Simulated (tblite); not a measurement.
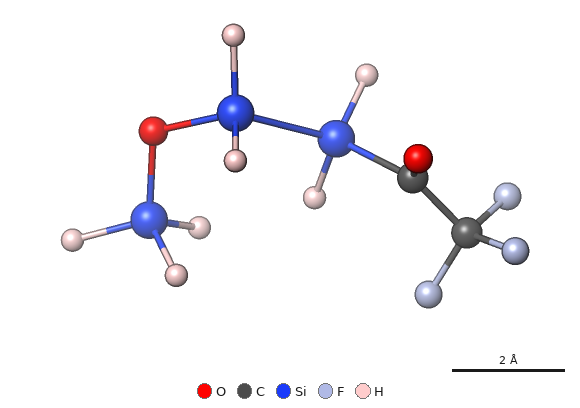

Starting structure of C2H7F3O2Si3. The picture is a ball-and-stick view, seen at a tilt.

Theory: GFN2-xTB geometry optimisation, gas phase (tblite 0.8.0).

```xyz
17

O    -2.0611   -0.8186    1.6086
C    -1.9089   -0.1624    0.5688
Si   -0.5555   -0.6163   -0.6301
Si    1.1795   -1.5092    0.4033
O     2.6885   -1.0623   -0.2731
Si    2.8775    0.6325   -0.4275
C    -2.8015    1.0021    0.3025
F    -3.6773    1.0727    1.3885
F    -2.0392    2.1381    0.2003
F    -3.5335    0.7005   -0.8233
H    -0.0761    0.6404   -1.2483
H    -1.1421   -1.4612   -1.6615
H     1.1963   -1.0454    1.8262
H     1.1223   -2.9792    0.4603
H     2.0253    1.1500   -1.5070
H     4.2792    1.0076   -0.7165
H     2.4195    1.3225    0.8177
```

Question: Predict the outcome.

Answer: The largest move after the best rigid fit is that of O1, 1.86 Å. By element the largest moves are O 1.86 Å, H 1.57 Å, F 1.49 Å, Si 0.87 Å, C 0.84 Å. Some distances before and after: Si4–Si6 2.857 → 3.219 Å, Si3–Si4 2.208 → 2.320 Å, Si4–O5 1.713 → 1.616 Å, O5–Si6 1.712 → 1.626 Å. Among the angles between lasting bonds that change: Si4–O5–Si6 113.0° → 166.2°, Si4–Si3–H11 106.5° → 117.5°, C2–C7–F8 106.0° → 115.6°. Among other motions, groups turn about C2–Si3 by about 60°, Si3–Si4 by about 20°. The energy falls by 1.351 eV in 223 geometry steps.

Final geometry:

```xyz
17

O    -2.9628   -1.7168    0.2525
C    -2.3968   -0.6662    0.0978
Si   -0.7226   -0.4075   -0.7806
Si    0.9484   -0.7684    0.7883
O     2.3118   -0.2956    0.0609
Si    3.4916    0.5168   -0.7082
C    -2.9801    0.6204    0.7149
F    -4.0031    0.4447    1.5492
F    -2.0108    1.2637    1.4024
F    -3.3832    1.4673   -0.2458
H    -0.8300    0.9379   -1.3615
H    -0.8099   -1.3599   -1.8949
H     0.8199    0.0180    2.0185
H     1.1715   -2.1834    1.1029
H     3.0066    0.7296   -2.0710
H     4.6543   -0.3614   -0.6463
H     3.6881    1.7727    0.0098
```

The end point in the same view:

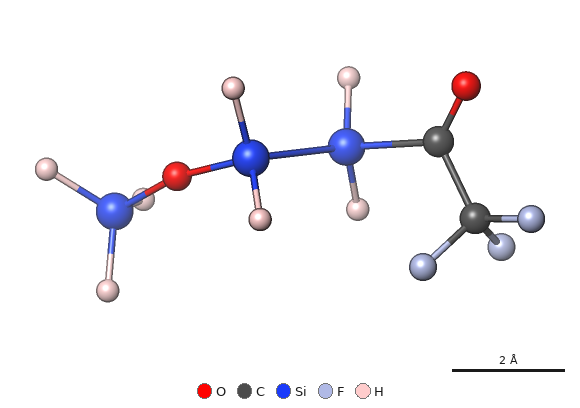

Run time: the GFN2-xTB geometry optimisation behind this (17 atoms in its input) took 9.2 s of wall time on one thread of Intel Xeon at 2.5 GHz, with a peak memory of 0.18 GiB. The host was shared with other jobs.
